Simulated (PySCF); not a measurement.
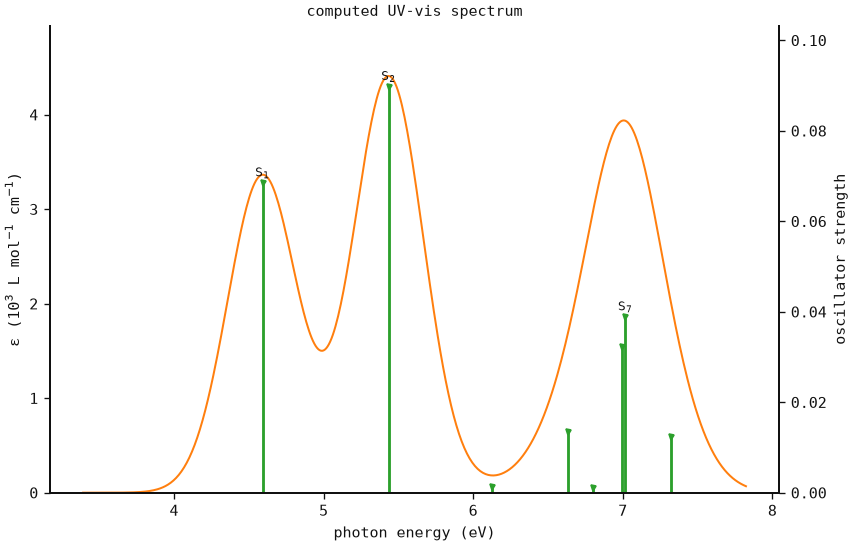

Computed absorption of C₅H₃F₄P, SMILES Fc1ccc(C(F)(F)F)[pH]1. Vertical TDDFT excitations, CAM-B3LYP/def2-SVPD with PySCF, at a GFN2-xTB geometry (no frequency check), gas phase. Only the first 8 singlet excitations are included; each is broadened by a Gaussian of 1/e half-width 0.33 eV. Sticks give oscillator strengths (right axis).

Question: Where is the maximum of the broadened curve, and how high is it?

Answer: At about 5.4 eV (228 nm), with ε near 4400 L mol⁻¹ cm⁻¹.

Question: Does any vertical transition fall in the visible?

Answer: No singlet lies below 3.1 eV (beyond 400 nm), so at this level no vertical transition falls in the visible.

Caveats: the tight-binding geometry is rougher than a DFT one and adds to the error; core orbitals are frozen in the response.

Cost: the TDDFT CAM-B3LYP/def2-SVPD run behind this (13 atoms in its input) took 72 s of wall time on one thread of Arm Neoverse V1, with a peak memory of 1.1 GiB. The host was shared with other jobs.
